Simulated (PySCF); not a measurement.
# C4H6Se: a tour of settings

Aim: see how C4H6Se (`C1=C[Se]CC1`) answers to the choice of functional, basis, grid and SCF options.

The runs use PySCF 2.14.0, with density-fitted response routines of our own; the level of theory stands in each step. All values are computed, except where a source is named. Atoms are numbered from 0 throughout.

1 further run of the same task is left out (set aside as unsound or not needed).

**1. The starting structure**

11 atoms, charge 0, multiplicity 1; geometry from: GFN2-xTB.

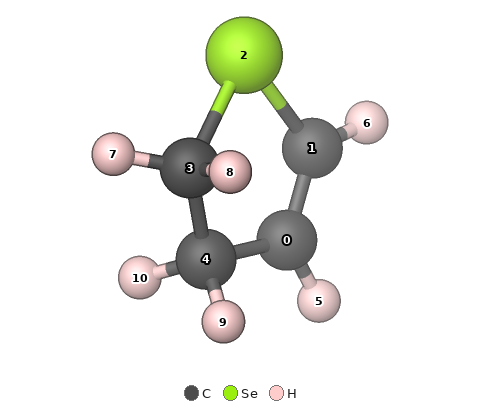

The starting geometry (carbon dark grey, selenium green, hydrogen pink), atoms numbered.

**2. Shielding tensors: HCTH407/pcSseg-1**

Job settings and geometry (Å):

```
{"job": {"kind": "nmr", "xc": "HCTH407", "basis": "pcSseg-1", "pop": true, "grid": 1}, "charge": 0, "multiplicity": 1}
C      0.899838    -0.697519     0.228805
C      1.547605     0.420002    -0.062700
Se     0.448504     1.853032    -0.635092
C     -1.090092     0.721954    -0.106367
C     -0.585845    -0.714964     0.024651
H      1.394295    -1.597327     0.558866
H      2.610442     0.578277    -0.005995
H     -1.879782     0.830947    -0.848276
H     -1.446328     1.110562     0.849730
H     -1.088331    -1.216856     0.854400
H     -0.804882    -1.285438    -0.883986
```

Method: GIAO HCTH407/pcSseg-1 NMR shielding, non-relativistic, gas phase.

On the command line:

```console
> OMP_NUM_THREADS=1 python probes_run.py task.json out
```

One launch serves the whole session: the jobs run in the order shown.

What it wrote:

```text
final grid: 42888 points
cycle   1  E = -2558.5364270446  dE = -5.264e-01  |g| = 7.169e-01  |ddm| = 3.240e+00
cycle   2  E = -2558.4183238583  dE =  1.181e-01  |g| = 8.447e-01  |ddm| = 1.193e+00
cycle   3  E = -2558.5632958538  dE = -1.450e-01  |g| = 3.388e-01  |ddm| = 1.160e+00
cycle   4  E = -2558.5936748017  dE = -3.038e-02  |g| = 1.351e-01  |ddm| = 5.524e-01
cycle   5  E = -2558.5988751439  dE = -5.200e-03  |g| = 4.194e-02  |ddm| = 1.674e-01
cycle   6  E = -2558.5993186701  dE = -4.435e-04  |g| = 1.461e-02  |ddm| = 5.312e-02
cycle   7  E = -2558.5993669698  dE = -4.830e-05  |g| = 2.924e-03  |ddm| = 1.660e-02
cycle   8  E = -2558.5993684614  dE = -1.492e-06  |g| = 1.145e-03  |ddm| = 3.676e-03
cycle   9  E = -2558.5993688079  dE = -3.464e-07  |g| = 2.504e-04  |ddm| = 1.382e-03
cycle  10  E = -2558.5993688242  dE = -1.635e-08  |g| = 7.715e-05  |ddm| = 3.687e-04
cycle  11  E = -2558.5993688258  dE = -1.562e-09  |g| = 2.577e-05  |ddm| = 1.016e-04
cycle  12  E = -2558.5993688259  dE = -1.237e-10  |g| = 2.933e-06  |ddm| = 2.371e-05
converged SCF energy = -2558.5993688259

GIAO shielding tensors (ppm)
atom      isotropic    diamagn.    paramagn.     s11        s22        s33       span
  0 C       61.800     252.507    -190.707    -22.375     82.263    125.511    147.886
  1 C       51.573     252.400    -200.827    -33.914     65.556    123.076    156.989
  2 Se    1289.744    3000.381   -1710.636    868.809   1006.332   1994.092   1125.283
  3 C      146.125     245.407     -99.281    100.276    164.613    173.488     73.212
  4 C      141.527     245.973    -104.445    109.884    151.104    163.593     53.709
  5 H       26.128      30.609      -4.481     23.832     24.550     30.001      6.168
  6 H       25.412      30.411      -4.999     23.422     24.846     27.969      4.547
  7 H       28.489      28.761      -0.272     23.423     26.751     35.294     11.871
  8 H       28.223      29.070      -0.846     21.283     27.225     36.162     14.879
  9 H       28.571      29.222      -0.651     24.017     26.756     34.941     10.925
 10 H       28.581      28.996      -0.415     23.554     26.995     35.195     11.641
```

Wall time 45 s (1 thread, shared host).

Shifts follow as δ = σ(reference) − σ, with reference shieldings (ppm) from runs at the same level and on the same kind of geometry: ¹H TMS 31.67, ¹³C TMS 183.6, ⁷⁷Se Me2Se 1604. The references are single molecules in the gas phase. Atoms listed in one row are averaged.

```csv
atoms,environment,σ (ppm),δ (ppm)
C1,alkene CH,51.6,132.1
C0,alkene CH,61.8,121.8
C4,allylic sp3 CH2,141.5,42.1
C3,sp3 CH2 bonded to Se,146.1,37.5
H6,hydrogen on an alkene CH,25.41,6.26
H5,hydrogen on an alkene CH,26.13,5.54
"H7, H8",hydrogen on an sp3 CH2 bonded to Se,28.36,3.31
"H9, H10",hydrogen on an allylic sp3 CH2,28.58,3.09
Se2,"selenium bonded to 2 C, in a 5-membered ring",1290,314
```

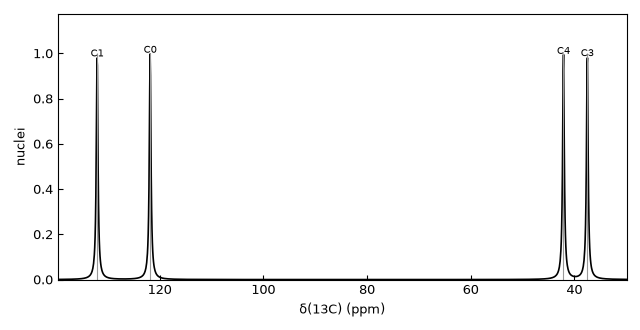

¹³C lines at the computed shifts, without couplings. Lines are broadened to a width of 0.38 ppm (Lorentzian).

Charges from the same density, by scheme (e):

```csv
atoms,Mulliken,IAO,Hirshfeld,ESP fit
C0,-0.12,-0.18,-0.06,-0.05
C1,-0.12,-0.29,-0.09,-0.37
Se2,-0.04,0.18,0.04,-0.05
C3,-0.20,-0.36,-0.07,-0.14
C4,-0.10,-0.26,-0.06,-0.04
```

IAO charges:

```csv
atom,value (e)
C0,-0.18
C1,-0.29
Se2,0.18
C3,-0.36
C4,-0.26
H5,0.15
H6,0.16
H7,0.16
H8,0.15
H9,0.15
H10,0.15
```

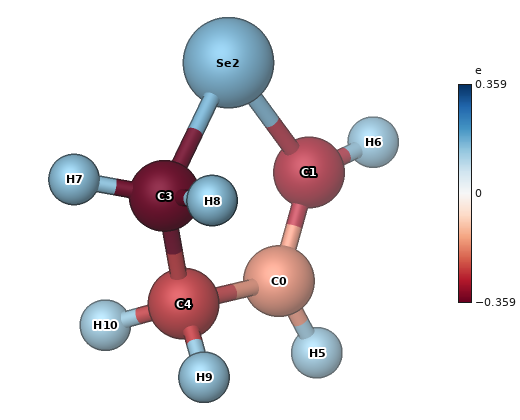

IAO charges, as colours on the atoms.

Mayer bond orders: C0–C1 1.80, C1–Se2 1.07, Se2–C3 1.01, C3–C4 1.03, C4–C0 1.05.

Ring of atoms C0, C1, Se2, C3, C4: NICS(0) -5.2, NICS(1) -2.7, NICS(1)zz -1.0 ppm (means of both faces).

**3. Ultraviolet spectrum: PBE0/pcSseg-0**

Settings changed since step 2:

```diff
@@ -1,2 +1,2 @@
-{"job": {"kind": "nmr", "xc": "HCTH407", "basis": "pcSseg-1", "pop": true, "grid": 1}, "charge": 0, "multiplicity": 1}
+{"job": {"kind": "uv", "xc": "PBE0", "basis": "pcSseg-0", "nstates": 12, "ntriplets": 2, "tda": false, "scf": {"conv": 1e-11}}, "charge": 0, "multiplicity": 1}
 C      0.899838    -0.697519     0.228805
```

Level: TDDFT PBE0/pcSseg-0, vertical, gas phase, core orbitals frozen in the response.

What it wrote:

```text
final grid: 90144 points
cycle   1  E = -2554.0282176437  dE = -8.914e-01  |g| = 2.130e-01  |ddm| = 3.567e+00
cycle   2  E = -2554.0325417844  dE = -4.324e-03  |g| = 1.439e-01  |ddm| = 5.572e-01
cycle   3  E = -2554.0367149683  dE = -4.173e-03  |g| = 6.529e-02  |ddm| = 2.318e-01
cycle   4  E = -2554.0377601026  dE = -1.045e-03  |g| = 2.282e-02  |ddm| = 1.244e-01
cycle   5  E = -2554.0379043727  dE = -1.443e-04  |g| = 4.280e-03  |ddm| = 3.325e-02
cycle   6  E = -2554.0379092126  dE = -4.840e-06  |g| = 1.487e-03  |ddm| = 9.953e-03
cycle   7  E = -2554.0379098187  dE = -6.061e-07  |g| = 2.018e-04  |ddm| = 2.822e-03
cycle   8  E = -2554.0379098284  dE = -9.729e-09  |g| = 4.675e-05  |ddm| = 2.677e-04
cycle   9  E = -2554.0379098291  dE = -6.348e-10  |g| = 1.169e-05  |ddm| = 9.441e-05
cycle  10  E = -2554.0379098291  dE = -2.137e-11  |g| = 3.882e-06  |ddm| = 2.162e-05
cycle  11  E = -2554.0379098291  dE = -1.046e-11  |g| = 3.141e-07  |ddm| = 6.348e-06
cycle  12  E = -2554.0379098291  dE =  1.455e-11  |g| = 8.215e-08  |ddm| = 1.081e-06
cycle  13  E = -2554.0379098291  dE =  2.728e-12  |g| = 2.375e-08  |ddm| = 2.423e-07
converged SCF energy = -2554.0379098291

Static polarisability (au): isotropic 52.945, principal 33.467 56.301 69.066

Singlet excitations
state   eV       nm        f      main configurations
  1   4.5729    271.1   0.00152   H->L 0.72, H->L+1 0.27
  2   5.4791    226.3   0.09778   H->L+1 0.70, H->L 0.26
  3   6.9428    178.6   0.00683   H->L+2 0.54, H->L+3 0.44
  4   6.9819    177.6   0.00177   H->L+3 0.53, H->L+2 0.45
  5   7.5284    164.7   0.00399   H-1->L 0.78, H-1->L+1 0.12
  6   7.8239    158.5   0.00637   H->L+4 0.98
  7   7.8760    157.4   0.00793   H-2->L 0.36, H->L+5 0.29, H-1->L+1 0.22
  8   7.8888    157.2   0.00306   H->L+5 0.69, H-2->L 0.16, H-1->L+1 0.11
  9   8.1846    151.5   0.03652   H-2->L+1 0.82, H-1->L 0.08
 10   8.6378    143.5   0.09035   H-1->L+1 0.27, H-3->L 0.25, H-2->L 0.18
 11   8.7589    141.6   0.01490   H->L+6 0.88
 12   9.0612    136.8   0.10408   H-3->L+1 0.43, H-3->L 0.15, H-2->L 0.15

Triplet excitations (Tamm-Dancoff, eV): 3.7837 4.0880
```

Run time: 29 s. Hardware: 1 thread, shared host.

The orbitals next to the gap, with their largest atomic shares:

```csv
orbital,eV,atoms
HOMO−3,-10.02,"Se2 29 %, C3 22 %, C1 20 %"
HOMO−2,-8.95,"Se2 52 %, C1 18 %, C3 10 %"
HOMO−1,-8.61,"C1 35 %, Se2 33 %, C0 17 %"
HOMO,-5.77,"Se2 66 %, C0 20 %, C1 5 %"
LUMO,0.36,"Se2 33 %, C1 24 %, C3 20 %"
LUMO+1,0.59,"C1 34 %, C0 27 %, Se2 22 %"
LUMO+2,2.35,"H9 19 %, C4 15 %, H8 12 %"
```

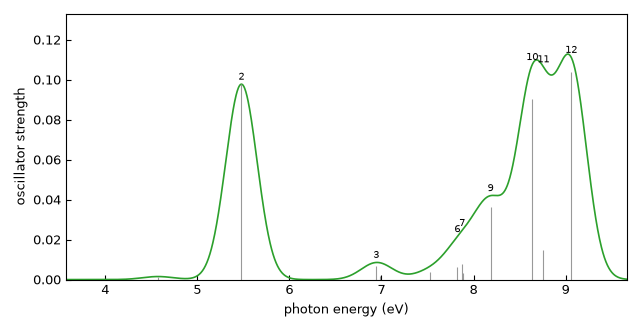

Absorption spectrum from the 12 singlet states computed; above the last one it falls off for lack of states. Lines are broadened to a width of 0.40 eV (Gaussian).

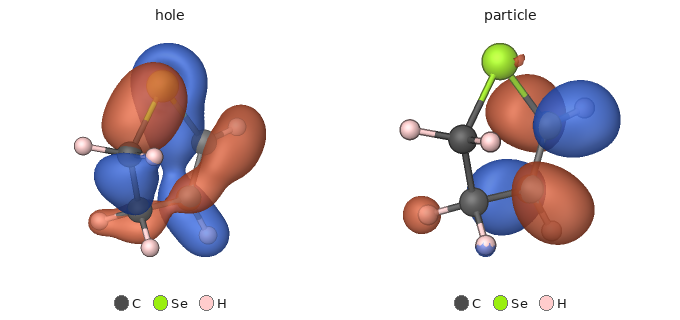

Leading natural transition orbitals of singlet state 12: the electron leaves the hole (left) for the particle orbital (right).

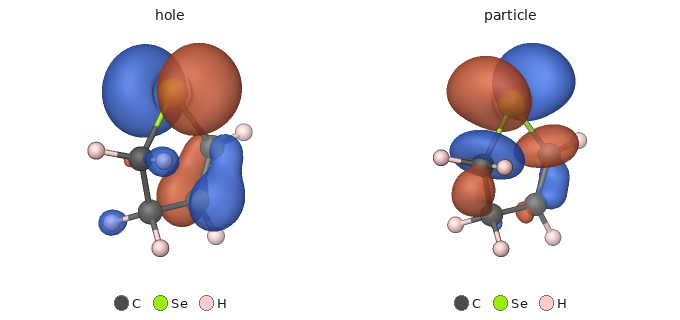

Leading natural transition orbitals of singlet state 1: the electron leaves the hole (left) for the particle orbital (right).

Ground-state properties from the same run:

```csv
property,computed
dipole moment (D),1.71
polarisability (Å³),7.85
HOMO–LUMO gap (eV),6.13
−ε(HOMO) (eV),5.77
```

The fields below are evaluated on a grid from the run's orbitals.

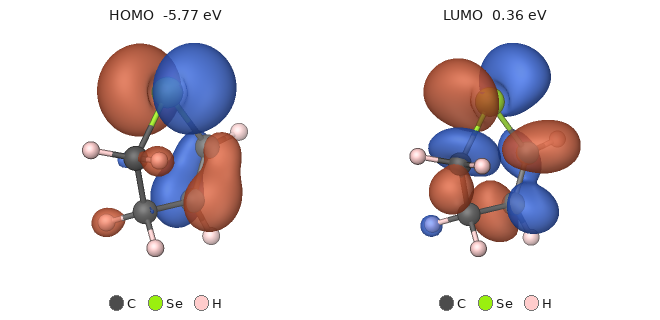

PBE0/pcSseg-0 orbitals near the gap, drawn at the value that encloses 70 % of each; the two colours are the two signs.

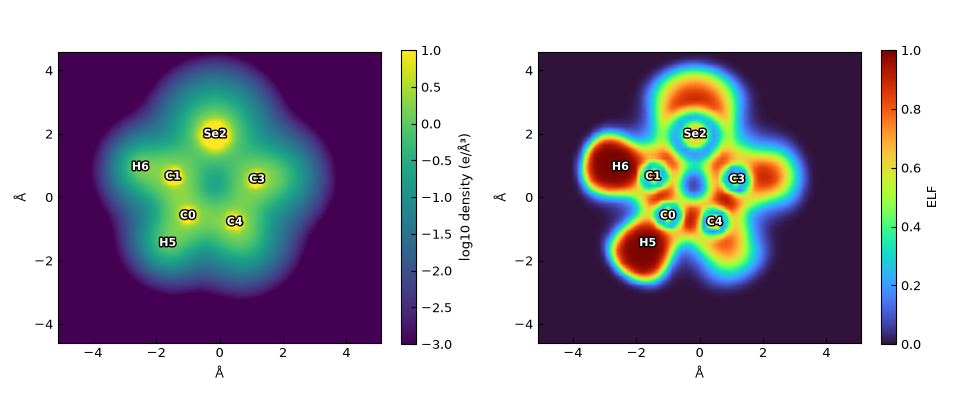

Density (left) and ELF (right) in a plane through or near 7 of the atoms.

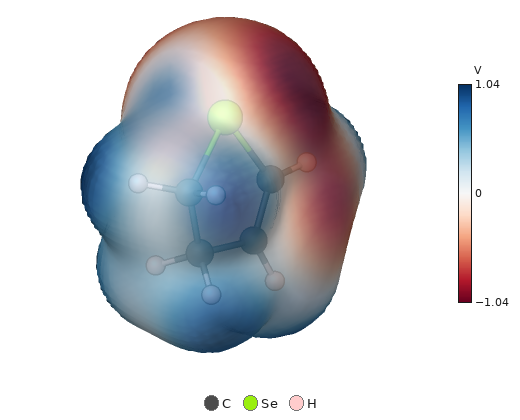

Electrostatic potential on the surface of density 0.002 e/bohr³; red is low, blue high. It runs from -1.04 V near Se2 to 1.02 V near H6.

(Continued in part 2 of 2.)
